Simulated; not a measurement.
BSiH₄O₂F (charge +1): geometry relaxation

The run: geometry relaxation of BSiH₄O₂F, charge +1, multiplicity 2. Method and program: HF/3-21G, UHF.

The geometry was optimised with HF/3-21G. Figures and captions count atoms from 1; the log counts them from 0 in places.

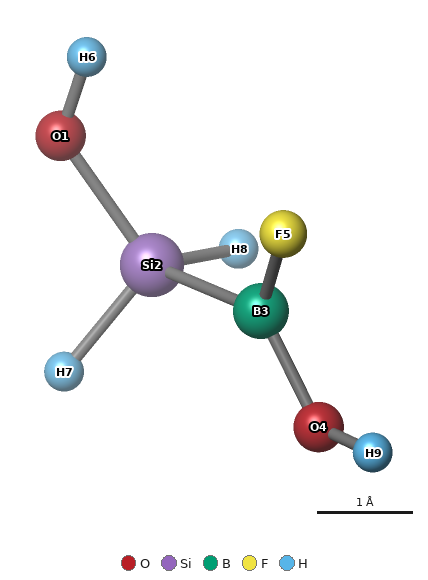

*The input geometry (ball-and-stick view, seen at a tilt; atoms are numbered from 1 in the order of the input).*

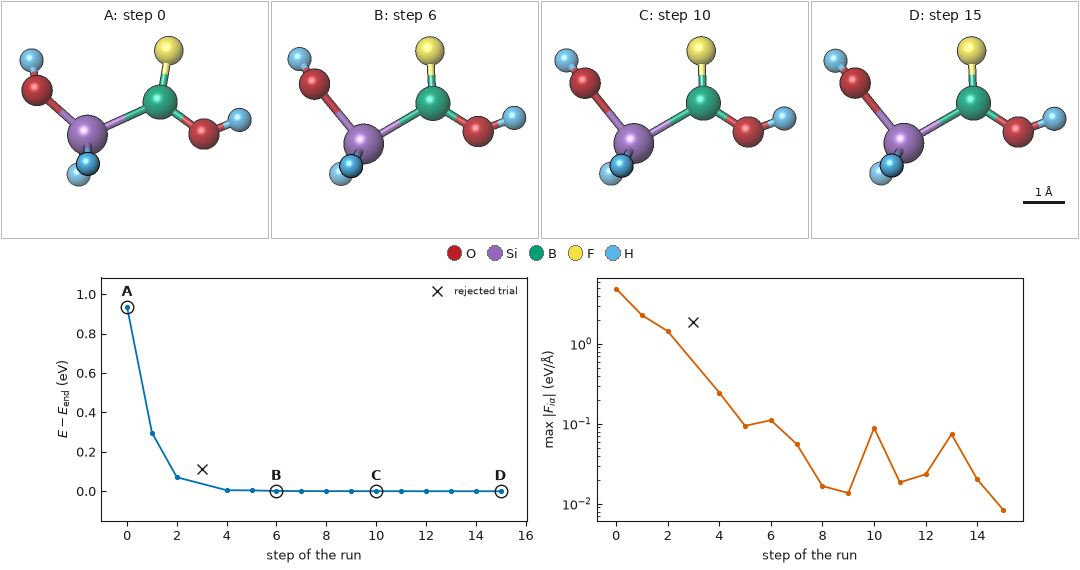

*Frames of the relaxation (ball-and-stick view, seen at a tilt) above the curves, on which the letters mark them (the first geometry is step 0 here and step 1 in the log).*

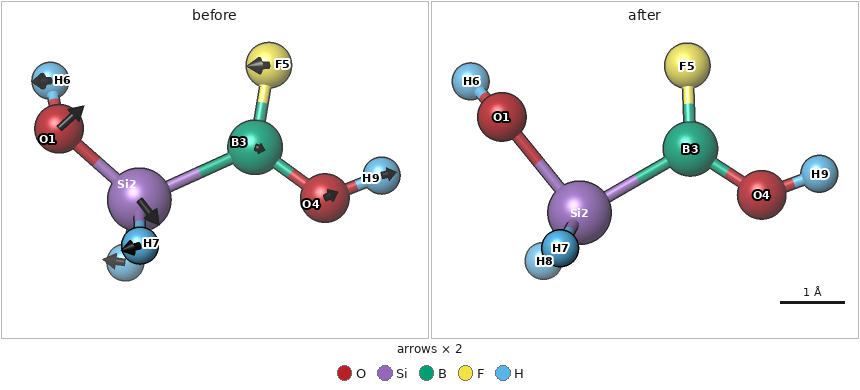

*Before (left) and after (right) the relaxation, at one scale (ball-and-stick view, seen at a tilt). The black arrows give the displacements, magnified 2 times.*

The energy falls by 0.935 eV in 15 geometry steps. Largest force component: 4.9 eV/Å at the start, 0.0084 eV/Å at the end. The line search rejected the trial step at point 3 (counted from 0) and went back. The largest move after the best rigid fit is that of O1, 0.27 Å. By element the largest moves are O 0.27 Å, Si 0.26 Å, F 0.19 Å, H 0.19 Å, B 0.09 Å. Among the contacts that change: O1–Si2 1.681 → 1.934 Å, O1–H6 0.960 → 0.993 Å, B3–O4 1.364 → 1.336 Å, Si2–H8 1.491 → 1.470 Å. Among the angles that change: O1–Si2–B3 114.3° → 99.2°, B3–Si2–H7 108.6° → 120.0°, O1–Si2–H8 111.4° → 100.2°. (Atoms are counted from 1 in the order of the input.)

The input and output of the run follow.

Input file
```yaml
crystal:
  periodic: [false, false, false]
  atoms:
    - {symbol: O, position_ang: [1.197419, 0.640060, 1.748110]}
    - {symbol: Si, position_ang: [0.797286, -0.403855, 0.492184]}
    - {symbol: B, position_ang: [-0.727913, 0.232350, -0.658515]}
    - {symbol: O, position_ang: [-0.945889, -0.416158, -1.838769]}
    - {symbol: F, position_ang: [-1.574352, 1.245279, -0.334030]}
    - {symbol: H, position_ang: [0.582656, 1.084001, 2.337615]}
    - {symbol: H, position_ang: [2.005959, -0.523950, -0.351227]}
    - {symbol: H, position_ang: [0.427522, -1.754836, 1.003541]}
    - {symbol: H, position_ang: [-1.674289, -0.149192, -2.416010]}
basis:
  gaussian: {orbitals: 3-21G.json}
total_charge: 1
magnetization: {spin_polarized: true, initial_magnetization: 1}
hamiltonian: {xc: hf}
relax: {}
```

Launched with:
```bash
dft run in.yaml --threads 1 --pin off --max-ram 3480MiB --events-out events.jsonl --progress --plain --runs-dir runs
```

Log
```
The last accepted step is kept in runs//last_step.txt (removed where the run ends without a failure and the disk answers)
Functional definition: HF
  name "HF"
  exchange = exact_x
  correlation = 0
650 factors; integrals over basis functions are off by at most 2.6e-4 eV
mean field evaluation 1: about -15281.1148 eV, gradient 4.3e1 eV
mean field evaluation 2: about -15281.1178 eV, gradient 4.3e1 eV
mean field evaluation 4: about -15288.0713 eV, gradient 3.3e0 eV
mean field evaluation 8: about -15288.3691 eV, gradient 1.5e0 eV
mean field evaluation 16: about -15288.8418 eV, gradient 1.3e-2 eV
mean field evaluation 32: about -15287.4639 eV, gradient 9.0e0 eV
mean field evaluation 64: about -15288.7681 eV, gradient 9.6e-1 eV
mean field evaluation 96: about -15287.2453 eV, gradient 3.6e0 eV
mean field -15288.84182755 eV, -561.8545740131 hartree, gradient 2.2e-5 eV, S^2 0.764814; 2 other end points of the search recorded, 0 dependent functions left out
the calculation of the forces begins
reference -15288.84182755 eV, -561.8545740131 hartree; 24, 23 occupied and 33, 34 virtual orbitals, 650 factors
relax step   1: F+E_penalty+E_count = -15288.84182755 eV  Δ(F+E_penalty+E_count) = +0.000e0 eV  max|allowed force component| = 4.908e0 eV/Å  Δτ_max = 0.0000 Å  (189 SCF iters, accepted)
these checks for a lower state are left out or cut short: starts, cluster_reference, orbital_swaps, neighbouring_geometries, increment
650 factors; integrals over basis functions are off by at most 2.6e-4 eV
mean field -15289.48017360 eV, -561.8780327980 hartree, gradient 1.9e-5 eV, S^2 0.759178; 0 other end points of the search recorded, 0 dependent functions left out
[... from here on the field's lines of each further geometry are left out, up to the last ...]
relax step   2: F+E_penalty+E_count = -15289.48017360 eV  Δ(F+E_penalty+E_count) = -6.383e-1 eV  max|allowed force component| = 2.286e0 eV/Å  Δτ_max = 0.1673 Å  (53 SCF iters, accepted)
relax step   3: F+E_penalty+E_count = -15289.70621792 eV  Δ(F+E_penalty+E_count) = -2.260e-1 eV  max|allowed force component| = 1.441e0 eV/Å  Δτ_max = 0.1437 Å  (54 SCF iters, accepted)
relax step   4: F+E_penalty+E_count = -15289.66514903 eV  Δ(F+E_penalty+E_count) = +4.107e-2 eV  max|allowed force component| = 1.874e0 eV/Å  Δτ_max = 0.2000 Å  (46 SCF iters, rejected (line search))
relax step   5: F+E_penalty+E_count = -15289.77198091 eV  Δ(F+E_penalty+E_count) = -6.576e-2 eV  max|allowed force component| = 2.460e-1 eV/Å  Δτ_max = 0.0957 Å  (44 SCF iters, accepted)
relax step   6: F+E_penalty+E_count = -15289.77272822 eV  Δ(F+E_penalty+E_count) = -7.473e-4 eV  max|allowed force component| = 9.426e-2 eV/Å  Δτ_max = 0.0851 Å  (43 SCF iters, accepted)
relax step   7: F+E_penalty+E_count = -15289.77589075 eV  Δ(F+E_penalty+E_count) = -3.163e-3 eV  max|allowed force component| = 1.109e-1 eV/Å  Δτ_max = 0.0570 Å  (42 SCF iters, accepted)
relax step   8: F+E_penalty+E_count = -15289.77633253 eV  Δ(F+E_penalty+E_count) = -4.418e-4 eV  max|allowed force component| = 5.587e-2 eV/Å  Δτ_max = 0.0131 Å  (60 SCF iters, accepted)
relax step   9: F+E_penalty+E_count = -15289.77663442 eV  Δ(F+E_penalty+E_count) = -3.019e-4 eV  max|allowed force component| = 1.665e-2 eV/Å  Δτ_max = 0.0065 Å  (36 SCF iters, accepted)
relax step  10: F+E_penalty+E_count = -15289.77668651 eV  Δ(F+E_penalty+E_count) = -5.209e-5 eV  max|allowed force component| = 1.364e-2 eV/Å  Δτ_max = 0.0069 Å  (36 SCF iters, accepted)
relax step  11: F+E_penalty+E_count = -15289.77694658 eV  Δ(F+E_penalty+E_count) = -2.601e-4 eV  max|allowed force component| = 8.871e-2 eV/Å  Δτ_max = 0.0748 Å  (39 SCF iters, accepted)
relax step  12: F+E_penalty+E_count = -15289.77698457 eV  Δ(F+E_penalty+E_count) = -3.799e-5 eV  max|allowed force component| = 1.853e-2 eV/Å  Δτ_max = 0.0271 Å  (39 SCF iters, accepted)
relax step  13: F+E_penalty+E_count = -15289.77705095 eV  Δ(F+E_penalty+E_count) = -6.639e-5 eV  max|allowed force component| = 2.336e-2 eV/Å  Δτ_max = 0.0159 Å  (63 SCF iters, accepted)
relax step  14: F+E_penalty+E_count = -15289.77707860 eV  Δ(F+E_penalty+E_count) = -2.765e-5 eV  max|allowed force component| = 7.402e-2 eV/Å  Δτ_max = 0.0446 Å  (41 SCF iters, accepted)
relax step  15: F+E_penalty+E_count = -15289.77713968 eV  Δ(F+E_penalty+E_count) = -6.108e-5 eV  max|allowed force component| = 2.013e-2 eV/Å  Δτ_max = 0.0166 Å  (61 SCF iters, accepted)
the calculation of the forces begins
reference -15289.77717196 eV, -561.8889472864 hartree; 24, 23 occupied and 33, 34 virtual orbitals, 650 factors
relax step  16: F+E_penalty+E_count = -15289.77717196 eV  Δ(F+E_penalty+E_count) = -3.228e-5 eV  max|allowed force component| = 8.446e-3 eV/Å  Δτ_max = 0.0092 Å  (37 SCF iters, accepted)
650 factors; integrals over basis functions are off by at most 2.6e-4 eV
mean field evaluation 256: about -15289.5420 eV, gradient 6.9e-1 eV
mean field evaluation 288: about -15283.3536 eV, gradient 3.8e1 eV
mean field -15289.77717196 eV, -561.8889472864 hartree, gradient 1.8e-5 eV, S^2 0.755733; 2 other end points of the search recorded, 0 dependent functions left out
the calculation of the forces begins
reference -15289.77717196 eV, -561.8889472864 hartree; 24, 23 occupied and 33, 34 virtual orbitals, 650 factors
Total energy: -15289.77717196 eV, -561.8889472864 hartree
Atom 0 at     1.007132     0.803730     1.635800 Å, force     0.001213     0.001376    -0.000456 eV/Å
Atom 1 at     0.796387    -0.576366     0.298034 Å, force    -0.008446    -0.003799     0.005093 eV/Å
Atom 2 at    -0.756248     0.214937    -0.739977 Å, force     0.003301    -0.002002    -0.000509 eV/Å
Atom 3 at    -1.048414    -0.384139    -1.898101 Å, force    -0.000378     0.001981     0.000453 eV/Å
Atom 4 at    -1.418799     1.261833    -0.222849 Å, force    -0.002876     0.001732    -0.001500 eV/Å
Atom 5 at     0.597539     1.032314     2.510656 Å, force     0.000300    -0.000098     0.000414 eV/Å
Atom 6 at     2.148094    -0.533074    -0.259720 Å, force     0.006438     0.001176    -0.002268 eV/Å
Atom 7 at     0.525433    -1.735004     1.160391 Å, force     0.001110    -0.000151    -0.001207 eV/Å
Atom 8 at    -1.762725    -0.130532    -2.501334 Å, force    -0.000662    -0.000215    -0.000021 eV/Å
Dipole moment:     0.322721    -0.130463     0.738989 e Å
```

Trajectory as extended XYZ (Å, eV, eV/Å), 16 frames, from step=1 to step=16
```
9
Properties=species:S:1:pos:R:3:forces:R:3 step=1 energy=-15288.84183
O     1.1974    0.6401    1.7481    1.1627   1.7301   1.9232
Si    0.7973   -0.4039    0.4922   -0.1756  -3.8990  -4.9083
B    -0.7279    0.2324   -0.6585   -1.8096   0.7758  -1.3150
O    -0.9459   -0.4162   -1.8388    0.8796   0.2165   1.4567
F    -1.5744    1.2453   -0.3340    0.7022  -0.3744   0.3748
H     0.5827    1.0840    2.3376   -0.7382   0.9820   1.5175
H     2.0060   -0.5240   -0.3512    0.0190   0.1903   0.5170
H     0.4275   -1.7548    1.0035    0.0642   0.4247   0.6165
H    -1.6743   -0.1492   -2.4160   -0.1041  -0.0460  -0.1825
9
Properties=species:S:1:pos:R:3:forces:R:3 step=2 energy=-15289.48017
O     1.1057    0.6668    1.6604    0.0321   1.5717   1.7632
Si    0.8489   -0.4780    0.3542   -0.1826  -2.2859  -2.0275
B    -0.7348    0.2820   -0.6741   -0.5076   0.2836  -0.3547
O    -0.9814   -0.3999   -1.8079    0.0361   0.2493   0.3483
F    -1.5117    1.3164   -0.2760    0.5871  -0.4396   0.1299
H     0.4527    1.0182    2.3235    0.1903   0.1044   0.2112
H     2.1653   -0.5629   -0.3180   -0.3344   0.1163   0.2476
H     0.4693   -1.7278    1.1037    0.1646   0.5476  -0.1512
H    -1.7256   -0.1611   -2.3829    0.0143  -0.1473  -0.1668
9
Properties=species:S:1:pos:R:3:forces:R:3 step=3 energy=-15289.70622
O     1.0298    0.7651    1.6338   -0.7197   0.5751   1.4413
Si    0.8550   -0.5359    0.2928   -0.3050  -0.6060  -0.2764
B    -0.7148    0.2589   -0.7297   -0.0138  -0.0048   0.0535
O    -1.0406   -0.4105   -1.8453   -0.2342   0.3287   0.1080
F    -1.3723    1.3329   -0.2452    0.1961  -0.3065  -0.1383
H     0.4268    0.9638    2.4419    0.8529  -0.1549  -1.0212
H     2.1895   -0.5579   -0.3160   -0.0546   0.0432   0.1446
H     0.5094   -1.6999    1.1576    0.1622   0.2451  -0.2557
H    -1.7944   -0.1628   -2.4071    0.1161  -0.1200  -0.0556
9
Properties=species:S:1:pos:R:3:forces:R:3 step=4 energy=-15289.66515 accepted=F
O     1.0421    0.7689    1.6408    0.0913  -0.2272  -0.2741
Si    0.8085   -0.6250    0.2990    0.1829   0.1333   0.0531
B    -0.7651    0.1852   -0.6868    0.7948  -0.9286  -0.5695
O    -1.1034   -0.3497   -1.8423    0.2233  -1.0039  -1.1143
F    -1.3797    1.2294   -0.1997   -0.8794   1.8740   1.2943
H     0.5044    1.1363    2.3769   -0.2259   0.1424   0.3690
H     2.1760   -0.5042   -0.2226   -0.1633  -0.1632  -0.0896
H     0.5486   -1.8095    1.1322    0.0545   0.0692   0.0568
H    -1.7430   -0.0778   -2.5147   -0.0783   0.1040   0.2744
9
Properties=species:S:1:pos:R:3:forces:R:3 step=5 energy=-15289.77198
O     1.0315    0.7807    1.6544   -0.1906   0.0617   0.2460
Si    0.8214   -0.5709    0.2928    0.0892  -0.0794  -0.0997
B    -0.7279    0.2335   -0.7400   -0.1748  -0.1113  -0.0431
O    -1.0645   -0.3791   -1.8795    0.1062  -0.0161   0.0439
F    -1.3785    1.2827   -0.2109    0.0336   0.0540   0.0141
H     0.4874    1.0371    2.4525    0.1798  -0.0328  -0.2024
H     2.1744   -0.5526   -0.2673   -0.0245   0.0258   0.0257
H     0.5402   -1.7344    1.1502   -0.0271   0.0521  -0.0159
H    -1.7955   -0.1432   -2.4693    0.0081   0.0459   0.0313
9
Properties=species:S:1:pos:R:3:forces:R:3 step=6 energy=-15289.77273
O     0.9983    0.7746    1.6507    0.0943   0.0068  -0.0821
Si    0.8207   -0.5944    0.2912   -0.0378  -0.0307  -0.0167
B    -0.7414    0.1981   -0.7303    0.0658   0.0297   0.0036
O    -1.0541   -0.3638   -1.9003   -0.0131  -0.0192   0.0189
F    -1.3857    1.2360   -0.1704   -0.0540   0.0201  -0.0092
H     0.5127    1.1180    2.4446   -0.0468  -0.0459   0.0079
H     2.1725   -0.5635   -0.2685   -0.0018   0.0498   0.0364
H     0.5462   -1.7537    1.1487   -0.0095  -0.0189   0.0406
H    -1.7808   -0.0976   -2.4827    0.0029   0.0083   0.0006
9
Properties=species:S:1:pos:R:3:forces:R:3 step=7 energy=-15289.77589
O     1.0204    0.7778    1.6447   -0.0736   0.0527   0.1109
Si    0.8175   -0.5859    0.2893    0.0020  -0.0056   0.0186
B    -0.7447    0.2094   -0.7298    0.0013   0.0875  -0.0428
O    -1.0635   -0.3794   -1.8856    0.0039  -0.0162   0.0207
F    -1.3803    1.2695   -0.1992    0.0163  -0.0701  -0.0168
H     0.5083    1.0614    2.4497    0.0649  -0.0307  -0.0899
H     2.1726   -0.5406   -0.2604   -0.0185  -0.0140  -0.0147
H     0.5394   -1.7404    1.1553    0.0085  -0.0140  -0.0023
H    -1.7813   -0.1181   -2.4811   -0.0049   0.0105   0.0163
9
Properties=species:S:1:pos:R:3:forces:R:3 step=8 energy=-15289.77633
O     1.0175    0.7793    1.6465   -0.0016   0.0140   0.0065
Si    0.8176   -0.5853    0.2906    0.0084   0.0117  -0.0082
B    -0.7362    0.2173   -0.7360   -0.0559  -0.0143   0.0550
O    -1.0580   -0.3767   -1.8877    0.0090  -0.0041  -0.0263
F    -1.3863    1.2633   -0.1971    0.0275  -0.0083  -0.0225
H     0.5105    1.0639    2.4513    0.0048  -0.0037   0.0004
H     2.1704   -0.5454   -0.2637    0.0067  -0.0079   0.0049
H     0.5371   -1.7414    1.1545   -0.0017   0.0037  -0.0118
H    -1.7843   -0.1213   -2.4755    0.0029   0.0089   0.0020
9
Properties=species:S:1:pos:R:3:forces:R:3 step=9 energy=-15289.77663
O     1.0165    0.7813    1.6458   -0.0040   0.0070   0.0031
Si    0.8170   -0.5853    0.2909    0.0001  -0.0022   0.0010
B    -0.7405    0.2130   -0.7334   -0.0143   0.0167   0.0099
O    -1.0593   -0.3777   -1.8879    0.0039  -0.0075  -0.0043
F    -1.3852    1.2641   -0.1984    0.0093  -0.0159  -0.0104
H     0.5129    1.0645    2.4533    0.0060  -0.0051  -0.0027
H     2.1701   -0.5456   -0.2631    0.0000   0.0005   0.0008
H     0.5390   -1.7424    1.1539   -0.0006   0.0008  -0.0006
H    -1.7821   -0.1183   -2.4782   -0.0004   0.0058   0.0033
9
Properties=species:S:1:pos:R:3:forces:R:3 step=10 energy=-15289.77669
O     1.0155    0.7828    1.6451    0.0054   0.0022  -0.0117
Si    0.8157   -0.5849    0.2913    0.0004  -0.0024   0.0040
B    -0.7413    0.2132   -0.7339   -0.0132   0.0135   0.0076
O    -1.0587   -0.3783   -1.8885    0.0033  -0.0060  -0.0032
F    -1.3870    1.2643   -0.2003    0.0082  -0.0136  -0.0089
H     0.5181    1.0622    2.4572   -0.0029  -0.0005   0.0110
H     2.1689   -0.5448   -0.2629   -0.0003   0.0008   0.0006
H     0.5385   -1.7420    1.1544   -0.0010   0.0011  -0.0021
H    -1.7812   -0.1190   -2.4794    0.0000   0.0049   0.0026
9
Properties=species:S:1:pos:R:3:forces:R:3 step=11 energy=-15289.77695
O     1.0069    0.8002    1.6366   -0.0424   0.0183   0.0837
Si    0.8025   -0.5791    0.2949   -0.0051   0.0019   0.0234
B    -0.7513    0.2150   -0.7392    0.0041  -0.0161  -0.0205
O    -1.0537   -0.3853   -1.8942   -0.0037   0.0128   0.0109
F    -1.4053    1.2673   -0.2217   -0.0028   0.0031   0.0047
H     0.5729    1.0356    2.5005    0.0472  -0.0224  -0.0887
H     2.1553   -0.5355   -0.2607   -0.0005   0.0025  -0.0020
H     0.5317   -1.7369    1.1594   -0.0009   0.0048  -0.0108
H    -1.7707   -0.1276   -2.4928    0.0040  -0.0050  -0.0007
9
Properties=species:S:1:pos:R:3:forces:R:3 step=12 energy=-15289.77699
O     1.0115    0.7941    1.6398    0.0038  -0.0073  -0.0185
Si    0.8069   -0.5809    0.2941    0.0023   0.0009   0.0116
B    -0.7481    0.2144   -0.7370   -0.0027  -0.0013  -0.0082
O    -1.0553   -0.3828   -1.8920    0.0027   0.0033   0.0068
F    -1.3995    1.2661   -0.2139    0.0012  -0.0034  -0.0006
H     0.5535    1.0443    2.4837   -0.0044   0.0060   0.0181
H     2.1598   -0.5381   -0.2611   -0.0013  -0.0011  -0.0022
H     0.5333   -1.7387    1.1575   -0.0002   0.0029  -0.0050
H    -1.7737   -0.1247   -2.4883   -0.0014  -0.0001  -0.0019
9
Properties=species:S:1:pos:R:3:forces:R:3 step=13 energy=-15289.77705
O     1.0087    0.7969    1.6388    0.0111  -0.0034  -0.0197
Si    0.8047   -0.5786    0.2957   -0.0026  -0.0063  -0.0086
B    -0.7495    0.2146   -0.7387   -0.0036   0.0119   0.0073
O    -1.0548   -0.3842   -1.8930    0.0031  -0.0050  -0.0049
F    -1.4025    1.2667   -0.2183    0.0025  -0.0050  -0.0013
H     0.5657    1.0394    2.4927   -0.0086   0.0075   0.0234
H     2.1575   -0.5362   -0.2602   -0.0012   0.0027   0.0015
H     0.5310   -1.7375    1.1568   -0.0003  -0.0022   0.0027
H    -1.7724   -0.1273   -2.4909   -0.0004  -0.0001  -0.0004
9
Properties=species:S:1:pos:R:3:forces:R:3 step=14 energy=-15289.77708
O     1.0039    0.8052    1.6351   -0.0274   0.0204   0.0740
Si    0.7964   -0.5748    0.2990   -0.0074  -0.0060  -0.0233
B    -0.7553    0.2154   -0.7421   -0.0004   0.0130   0.0142
O    -1.0510   -0.3871   -1.8973    0.0007  -0.0055  -0.0071
F    -1.4151    1.2664   -0.2293    0.0026  -0.0046  -0.0007
H     0.6011    1.0269    2.5168    0.0304  -0.0138  -0.0650
H     2.1490   -0.5299   -0.2576   -0.0005   0.0020   0.0023
H     0.5251   -1.7354    1.1579    0.0009  -0.0040   0.0075
H    -1.7659   -0.1330   -2.4997    0.0011  -0.0015  -0.0018
9
Properties=species:S:1:pos:R:3:forces:R:3 step=15 energy=-15289.77714
O     1.0083    0.8016    1.6372   -0.0132   0.0063   0.0201
Si    0.7983   -0.5768    0.2976    0.0068   0.0012  -0.0068
B    -0.7536    0.2158   -0.7409   -0.0088  -0.0021   0.0107
O    -1.0508   -0.3850   -1.8968    0.0016   0.0014  -0.0024
F    -1.4136    1.2645   -0.2238    0.0032   0.0003  -0.0029
H     0.5891    1.0331    2.5072    0.0109  -0.0040  -0.0172
H     2.1508   -0.5324   -0.2588   -0.0005  -0.0021  -0.0006
H     0.5269   -1.7362    1.1587   -0.0017  -0.0002   0.0004
H    -1.7670   -0.1308   -2.4976    0.0017  -0.0007  -0.0013
9
Properties=species:S:1:pos:R:3:forces:R:3 step=16 energy=-15289.77717
O     1.0071    0.8037    1.6358    0.0012   0.0014  -0.0005
Si    0.7964   -0.5764    0.2980   -0.0084  -0.0038   0.0051
B    -0.7562    0.2149   -0.7400    0.0033  -0.0020  -0.0005
O    -1.0484   -0.3841   -1.8981   -0.0004   0.0020   0.0005
F    -1.4188    1.2618   -0.2228   -0.0029   0.0017  -0.0015
H     0.5975    1.0323    2.5107    0.0003  -0.0001   0.0004
H     2.1481   -0.5331   -0.2597    0.0064   0.0012  -0.0023
H     0.5254   -1.7350    1.1604    0.0011  -0.0002  -0.0012
H    -1.7627   -0.1305   -2.5013   -0.0007  -0.0002   0.0000
```

Key numbers

```csv
quantity,value
outcome,converged
total energy,−561.888947 hartree
basis functions,57
largest force,0.011 eV/Å
⟨S²⟩,0.756
SCF solution under orbital rotations,stable
hardware,"1 thread of Arm Neoverse V2, 24 GiB of memory available, shared host"
wall time,22 s
peak memory,0.14 GiB
```
